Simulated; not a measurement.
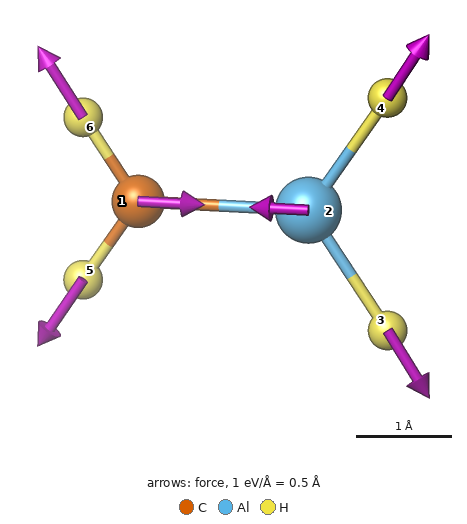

Starting geometry of CH$_{4}$Al (charge −1) with the computed forces as purple arrows. A ball-and-stick model, seen from a free direction.

Computed with an electronic-structure code, RKS PBE-D4/def2-SVPD. (force threshold 0.03 eV/Å; at most 250 steps)

**What follows when this structure is relaxed?**

It isn't relaxed: the largest force vector, on H atoms, is 1.80 eV/Å. The final displacements follow the starting forces only in part (cosine between the two patterns 0.77). The largest moves after the best rigid fit, 0.12 Å, are those of H3 and H4. Largest moves by element: H 0.12 Å, C 0.02 Å. Al stays in place. Some distances before and after: Al2–H3 1.520 → 1.642 Å, C1–H5 1.060 → 1.109 Å, C1–Al2 1.837 → 1.855 Å. Over 4 geometry steps the energy falls by 6.48 kcal/mol. Largest force component: 1.5 eV/Å at the start, 0.0012 eV/Å at the end. The run took 8.1 s on 2 threads of Intel Xeon @ 2.50GHz, on a shared host.
